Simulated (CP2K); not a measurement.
# C4H5F (SMILES C=C=CCF): a chain of runs, part 2 of 2

CP2K 2026.2. The steps go on from the part before.

## Step 3: A structure relaxation at AM1 (run 2)

Input file job.inp:

```
&GLOBAL
 PROJECT_NAME job
 RUN_TYPE GEO_OPT
 PRINT_LEVEL LOW
&END GLOBAL

# ionic moves
&MOTION
 &GEO_OPT
  OPTIMIZER LBFGS
  MAX_ITER 100
  MAX_FORCE 4.5E-04
  RMS_FORCE 3.0E-04
 &END GEO_OPT
 # extra output
 &PRINT
  &TRAJECTORY
   &EACH
    GEO_OPT 1
   &END EACH
  &END TRAJECTORY
  &FORCES ON
   &EACH
    GEO_OPT 1
   &END EACH
  &END FORCES
  &RESTART OFF
  &END RESTART
  &RESTART_HISTORY OFF
  &END RESTART_HISTORY
 &END PRINT
&END MOTION

&FORCE_EVAL
 METHOD QUICKSTEP
 &DFT
  # Quickstep
  &QS
   METHOD AM1
   EPS_DEFAULT 1.0E-10
   &SE
    &COULOMB
     CUTOFF [angstrom] 50
     RC_RANGE [angstrom] 0
    &END COULOMB
    &EXCHANGE
     CUTOFF [angstrom] 50
     RC_RANGE [angstrom] 0
    &END EXCHANGE
   &END SE
  &END QS
  &POISSON
   PERIODIC NONE
   POISSON_SOLVER ANALYTIC
  &END POISSON
  # self-consistent field
  &SCF
   SCF_GUESS ATOMIC
   EPS_SCF 1.0E-06
   MAX_SCF 80
   ADDED_MOS 8
   &DIAGONALIZATION
    ALGORITHM STANDARD
   &END DIAGONALIZATION
   &MIXING
    METHOD DIRECT_P_MIXING
    ALPHA 0.4
   &END MIXING
  &END SCF
  &PRINT
   &MOMENTS
    PERIODIC F
    REFERENCE COM
    MAX_MOMENT 1
   &END MOMENTS
   &MULLIKEN OFF
   &END MULLIKEN
   &HIRSHFELD OFF
   &END HIRSHFELD
  &END PRINT
 &END DFT
 # structure
 &SUBSYS
  &CELL
   ABC 16.3 14.2 14.9
   PERIODIC NONE
  &END CELL
  &COORD
   C     -2.959881    -0.531120     0.558190
   C     -1.693227    -0.571822     0.274893
   C     -0.427100    -0.623200    -0.022400
   C      0.077300    -0.635800    -1.426200
   F      0.795900    -1.797000    -1.666300
   H     -3.470675     0.415062     0.703384
   H     -3.542780    -1.440365     0.661691
   H      0.313523    -0.666786     0.772596
   H     -0.753400    -0.621800    -2.139300
   H      0.731800     0.217700    -1.614600
  &END COORD
  &TOPOLOGY
   &CENTER_COORDINATES
   &END CENTER_COORDINATES
  &END TOPOLOGY
 &END SUBSYS
&END FORCE_EVAL
```

On the command line:

```bash
$ OMP_NUM_THREADS=1 cp2k.psmp -i job.inp > job.out 2>&1
```

Log:

```text
CP2K| version string:                                       CP2K version 2026.2
 CP2K| Input file name                                                   job.inp

 GLOBAL| Basis set file name                                           BASIS_SET
 GLOBAL| Potential file name                                           POTENTIAL
 GLOBAL| Coordinate file name                                      __STD_INPUT__
 GLOBAL| Method name                                                        CP2K
 GLOBAL| Project name                                                        job
 GLOBAL| Run type                                                        GEO_OPT
 GLOBAL| FFT library                                                       FFTW3
 GLOBAL| Diagonalization library                                       ScaLAPACK
 GLOBAL| Global print level                                                  LOW
 GLOBAL| Total number of message passing processes                             1
 GLOBAL| Number of threads for this process                                    1
 GLOBAL| CPU model name                          Intel(R) Xeon(R) Platinum 8488C

 GENERATE|  Preliminary Number of Bonds generated:                             0
 GENERATE|  Achieved consistency in connectivity generation.

                                   2008 - 2015

 SEMIEMPIRICAL|                             Coulomb Integral cutoff/taper values
 SEMIEMPIRICAL| Cutoff [a.u.]                                             94.486
 SEMIEMPIRICAL| Taper  [a.u.]                                             94.486
 SEMIEMPIRICAL| Range  [a.u.]                                              0.000

 SEMIEMPIRICAL|                            Exchange Integral cutoff/taper values
 SEMIEMPIRICAL| Cutoff [a.u.]                                             94.486
 SEMIEMPIRICAL| Taper  [a.u.]                                             94.486
 SEMIEMPIRICAL| Range  [a.u.]                                              0.000

 TOTAL NUMBERS AND MAXIMUM NUMBERS

  Total number of            - Atomic kinds:                                   3
                             - Atoms:                                         10
                             - Shell sets:                                    15
                             - Shells:                                        15
                             - Primitive Cartesian functions:                 90
                             - Cartesian basis functions:                     25
                             - Spherical basis functions:                     25

  Maximum angular momentum of the orbital basis functions:                     1

 SCF PARAMETERS         Density guess:                                    ATOMIC
                        --------------------------------------------------------
                        max_scf:                                              80
                        max_scf_history:                                       0
                        max_diis:                                              4
                        --------------------------------------------------------
                        eps_scf:                                        1.00E-06
                        eps_scf_history:                                0.00E+00
                        eps_diis:                                       1.00E-01
                        eps_eigval:                                     1.00E-05
                        --------------------------------------------------------
                        level_shift [a.u.]:                             0.000000
                        added MOs                                         8    0
                        --------------------------------------------------------
                        Mixing method:                           DIRECT_P_MIXING
                        --------------------------------------------------------
                        No outer SCF

 *******************************************************************************
 ***                     STARTING GEOMETRY OPTIMIZATION                      ***
 ***                                 L-BFGS                                  ***
 *******************************************************************************

 L-BFGS| RUNNING THE L-BFGS-B CODE
 L-BFGS| Machine precision = 2.220D-16

 L-BFGS| N =           30    M =            5
 L-BFGS| This problem is unconstrained.

 L-BFGS| At X0         0 variables are exactly at the bounds

 --------------------------
 OPTIMIZATION STEP:      1
 --------------------------

 Extrapolation method: initial_guess

 Number of electrons:                                                         28
 Number of occupied orbitals:                                                 14
 Number of molecular orbitals:                                                22

 Number of orbital functions:                                                 25
 Number of independent orbital functions:                                     25

 SCF WAVEFUNCTION OPTIMIZATION

[... 52 lines left out ...]
  Step     Update method      Time    Convergence         Total energy    Change
[... 76 lines left out ...]
 SE_DIPOLE| Moment [Debye]          1.14496855      -1.31682567      -0.37893352
[... 78 lines left out ...]
  Heat of formation [kcal/mol]:                                -9.47536592747533
[... 51 lines left out ...]
  Step     Update method      Time    Convergence         Total energy    Change
[... 54 lines left out ...]
 OPT| Maximum gradient is converged                                           NO
[... 71 lines left out ...]
 OPT| Convergence limit for RMS step size                           0.0015000000
[... 64 lines left out ...]
 OPT| Total energy [hartree]                                      -39.1273909354
[... 63 lines left out ...]
 SE_DIPOLE| Moment [a.u.]           0.45197110      -0.52266926      -0.14713377
[... 68 lines left out ...]
  Total energy [eV]:                                        -1064.71342183259480
[... 35 lines left out ...]
 OPT| RMS gradient is converged                                               NO
[... 89 lines left out ...]
 SE_DIPOLE| Moment [a.u.]           0.45775276      -0.52349031      -0.15290295
[... 70 lines left out ...]
  Total energy [eV]:                                        -1064.71478087516948
[... 35 lines left out ...]
 OPT| RMS gradient is converged                                               NO
[... 69 lines left out ...]
 OPT| Convergence limit for maximum gradient                        0.0004500000
[... 66 lines left out ...]
 OPT| Maximum step size is converged                                         YES
[... 58 lines left out ...]
 SE_DIPOLE| Derivative [a.u.]       0.00000000       0.00000000       0.00000000
[... 70 lines left out ...]
 SE_DIPOLE| Dipole type                                             non-periodic
[... 62 lines left out ...]
  *** SCF run converged in    10 steps ***
[... 41 lines left out ...]
 OPT| Convergence limit for RMS gradient                            0.0003000000
[... 67 lines left out ...]
 OPT| RMS step size is converged                                             YES
[... 69 lines left out ...]
 OPT| Convergence limit for maximum step size                       0.0030000000
[... 59 lines left out ...]
 OPT| Convergence limit for maximum gradient                        0.0004500000
[... 68 lines left out ...]
 OPT| Maximum step size is converged                                          NO
[... 59 lines left out ...]
 SE_DIPOLE| Derivative [a.u.]       0.00000000       0.00000000       0.00000000
[... 71 lines left out ...]
 SE_DIPOLE| Dipole type                                             non-periodic
[... 62 lines left out ...]
  *** SCF run converged in    10 steps ***
[... 41 lines left out ...]
 OPT| Convergence limit for RMS gradient                            0.0003000000
[... 67 lines left out ...]
 OPT| RMS step size is converged                                              NO
[... 69 lines left out ...]
 OPT| Convergence limit for maximum step size                       0.0030000000
[... 58 lines left out ...]
 SE_DIPOLE| Moment [Debye]          1.61934469      -0.75744114      -0.23400452
[... 70 lines left out ...]
  Heat of formation [kcal/mol]:                               -10.42540877101574
[... 51 lines left out ...]
  Step     Update method      Time    Convergence         Total energy    Change
[... 52 lines left out ...]
 OPT| Maximum gradient is converged                                           NO
[... 69 lines left out ...]
 OPT| Convergence limit for RMS step size                           0.0015000000
[... 65 lines left out ...]
 OPT| Total energy [hartree]                                      -39.1287520014
[... 63 lines left out ...]
 SE_DIPOLE| Moment [a.u.]           0.65868051      -0.26335276      -0.07898711
[... 69 lines left out ...]
  Total energy [eV]:                                        -1064.74789018066281
[... 35 lines left out ...]
 OPT| RMS gradient is converged                                              YES
[... 68 lines left out ...]
 OPT| Convergence limit for maximum gradient                        0.0004500000
[... 67 lines left out ...]
 OPT| Maximum step size is converged                                          NO
[... 58 lines left out ...]
 SE_DIPOLE| Derivative [a.u.]       0.00000000       0.00000000       0.00000000
[... 71 lines left out ...]
 SE_DIPOLE| Dipole type                                             non-periodic
[... 61 lines left out ...]
  *** SCF run converged in     9 steps ***
[... 1 line left out ...]
  Core-core repulsion energy [eV]:                           1909.31539930949862
  Core Hamiltonian energy [eV]:                             -1702.91610597939848
  Two-electron integral energy [eV]:                        -2542.29499684886468
  Electronic energy [eV]:                                   -2974.06360440383060

  Total energy [eV]:                                        -1064.74820509433198

  Atomic reference energy [eV]:                              1064.29378850989656
  Heat of formation [kcal/mol]:                               -10.47909621123783

 SE_DIPOLE| Dipole type                                             non-periodic
 SE_DIPOLE| Moment [a.u.]           0.66258587      -0.25231580      -0.07708263
 SE_DIPOLE| Moment [Debye]          1.68412514      -0.64132273      -0.19592449
 SE_DIPOLE| Derivative [a.u.]       0.00000000       0.00000000       0.00000000

 ENERGY| Total FORCE_EVAL ( QS ) energy [hartree]            -39.128778260860507

 L-BFGS| At iterate   64    f= -3.91288D+01    |proj g|=  2.80099D-04

 OPT| **************************************************************************
 OPT| Step number                                                             64
 OPT| Optimization method                                                  LBFGS
 OPT| Total energy [hartree]                                      -39.1287782609
 OPT| Effective energy change [hartree]                            -0.0000006515
 OPT| Decrease in energy                                                     YES
 OPT| Used time [s]                                                        0.016
 OPT|
 OPT| Maximum step size                                             0.0028580545
 OPT| Convergence limit for maximum step size                       0.0030000000
 OPT| Maximum step size is converged                                         YES
 OPT|
 OPT| RMS step size                                                 0.0010200260
 OPT| Convergence limit for RMS step size                           0.0015000000
 OPT| RMS step size is converged                                             YES
 OPT|
 OPT| Maximum gradient                                              0.0002800988
 OPT| Convergence limit for maximum gradient                        0.0004500000
 OPT| Maximum gradient is converged                                          YES
 OPT|
 OPT| RMS gradient                                                  0.0001052595
 OPT| Convergence limit for RMS gradient                            0.0003000000
 OPT| RMS gradient is converged                                              YES
 OPT| **************************************************************************
 OPT| Estimated peak process memory after this step [MiB]                    188

 *******************************************************************************
 ***                    GEOMETRY OPTIMIZATION COMPLETED                      ***
 *******************************************************************************

 write_final_structure: Optimization converged, writing XYZ file gladly:
  job-FINAL-1_64.xyz

 write_final_structure: Optimization converged, writing CIF file gladly:
  job-FINAL-1_64.cif

 write_final_structure: Done!

                    Reevaluating energy at the minimum

 Extrapolation method: ASPC

 Number of electrons:                                                         28
 Number of occupied orbitals:                                                 14
 Number of molecular orbitals:                                                22

 Number of orbital functions:                                                 25
 Number of independent orbital functions:                                     25

 SCF WAVEFUNCTION OPTIMIZATION

  Step     Update method      Time    Convergence         Total energy    Change
  ------------------------------------------------------------------------------
     1 P_Mix/Diag. 0.40E+00    0.0     0.00220865       -39.1287354424 -3.91E+01
     2 P_Mix/Diag. 0.40E+00    0.0     0.00153763       -39.1287485515 -1.31E-05
     3 DIIS/Diag.  0.20E-03    0.0     0.00159243       -39.1287582264 -9.67E-06
     4 DIIS/Diag.  0.81E-04    0.0     0.00010824       -39.1287781858 -2.00E-05
     5 DIIS/Diag.  0.12E-03    0.0     0.00007427       -39.1287780712  1.15E-07
     6 DIIS/Diag.  0.95E-04    0.0     0.00024912       -39.1287781515 -8.03E-08
     7 DIIS/Diag.  0.20E-05    0.0     0.00000602       -39.1287782608 -1.09E-07
     8 DIIS/Diag.  0.44E-06    0.0     0.00000098       -39.1287782609 -2.90E-11

  *** SCF run converged in     8 steps ***

  Core-core repulsion energy [eV]:                           1909.31539930949862
  Core Hamiltonian energy [eV]:                             -1702.91609990614643
  Two-electron integral energy [eV]:                        -2542.29500899541836
  Electronic energy [eV]:                                   -2974.06360440385561

  Total energy [eV]:                                        -1064.74820509435699

  Atomic reference energy [eV]:                              1064.29378850989656
  Heat of formation [kcal/mol]:                               -10.47909621181301

 SE_DIPOLE| Dipole type                                             non-periodic
 SE_DIPOLE| Moment [a.u.]           0.66258578      -0.25231570      -0.07708250
 SE_DIPOLE| Moment [Debye]          1.68412490      -0.64132247      -0.19592415
 SE_DIPOLE| Derivative [a.u.]       0.00000000       0.00000000       0.00000000

 ENERGY| Total FORCE_EVAL ( QS ) energy [hartree]            -39.128778260860742

 MEMORY| Estimated peak process memory [MiB]                                 188

 -------------------------------------------------------------------------------
 -                                                                             -
 -                                T I M I N G                                  -
 -                                                                             -
 -------------------------------------------------------------------------------
 SUBROUTINE                       CALLS  ASD         SELF TIME        TOTAL TIME
                                MAXIMUM       AVERAGE  MAXIMUM  AVERAGE  MAXIMUM
 CP2K                                 1  1.0    0.004    0.004    1.372    1.372
 cp_geo_opt                           1  2.0    0.000    0.000    1.363    1.363
 geoopt_lbfgs                         1  3.0    0.001    0.001    1.363    1.363
 cp_opt_gopt_step                    64  4.0    0.009    0.009    1.348    1.348
 cp_eval_at                          70  5.0    0.009    0.009    1.342    1.342
 qs_forces                           69  6.0    0.004    0.004    1.319    1.319
 qs_energies                         70  7.0    0.003    0.003    1.217    1.217
 scf_env_do_scf                      70  8.0    0.002    0.002    1.087    1.087
 scf_env_do_scf_inner_loop          741  9.0    0.030    0.030    1.085    1.085
 qs_scf_new_mos                     741 10.0    0.006    0.006    0.776    0.776
 calculate_dm_sparse                810 11.0    0.003    0.003    0.479    0.479
 cp_dbcsr_plus_fm_fm_t              810 12.0    0.006    0.006    0.475    0.475
 dbcsr_multiply_generic             810 13.0    0.021    0.021    0.356    0.356
 rebuild_ks_matrix                  810 10.7    0.001    0.001    0.260    0.260
 build_se_fock_matrix               810 11.7    0.006    0.006    0.259    0.259
 -------------------------------------------------------------------------------

 -------------------------------------------------------------------------------
```

Wall time 2.4 s (1 thread of Intel Xeon Platinum 8488C (Sapphire Rapids), shared host); peak memory 0.18 GiB.

The path in brief:

```csv
step,energy from the first frame kept (eV),largest force (eV/Å)
1,0.0000,0.8411
4,-0.0151,0.1317
7,-0.0193,0.1515
10,-0.0210,0.0731
13,-0.0221,0.1194
16,-0.0235,0.0483
19,-0.0242,0.0492
22,-0.0252,0.1584
25,-0.0261,0.0663
28,-0.0270,0.0850
31,-0.0293,0.1914
34,-0.0326,0.1672
37,-0.0343,0.0796
40,-0.0401,0.4624
43,-0.0455,0.1473
46,-0.0486,0.2726
49,-0.0503,0.0515
52,-0.0510,0.0721
55,-0.0522,0.1530
58,-0.0536,0.1564
61,-0.0540,0.0351
64,-0.0541,0.0155
65,-0.0541,0.0155
```

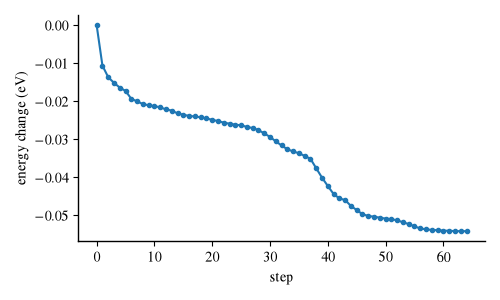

Energy along the run.

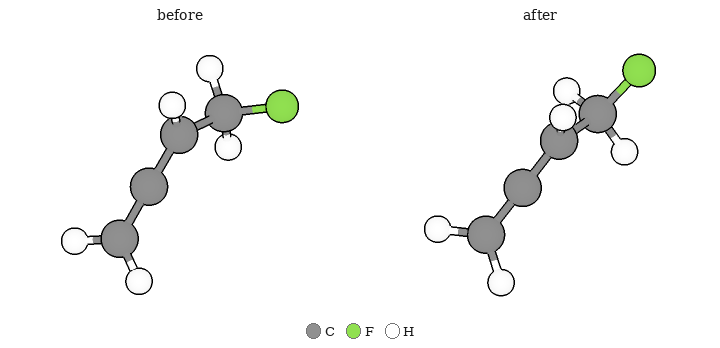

Before and after, at one scale.

After the run. Bond lengths: C1–C2 1.297 Å, C2–C3 1.302 Å, C3–C4 1.499 Å, C4–F5 1.382 Å, C1–H6 1.100 Å, C1–H7 1.100 Å, C3–H8 1.104 Å, C4–H9 1.126 Å, C4–H10 1.128 Å. Some angles: C1–C2–C3 179.3°, C2–C3–C4 122.8°, C3–C4–F5 112.0°, C2–C1–H6 122.2°, C2–C1–H7 122.4°, C2–C3–H8 121.4°, C4–C3–H8 115.8°, C3–C4–H9 110.2°, C3–C4–H10 109.3°, F5–C4–H9 108.4°.

## Step 4: Summary of results

What follows sums up all 2 parts.

| quantity | value |
| --- | --- |
| run 1, AM1: total energy at the end | -39.12881 Eh |
| run 1, AM1: dipole moment | 1.81 D |
| run 1, AM1: heat of formation | -10.5 kcal/mol |
| run 2, AM1: total energy at the end | -39.12878 Eh |

**Reading.** The optimisation (run 1, AM1) took 73 steps. The optimisation (run 2, AM1) took 64 steps.
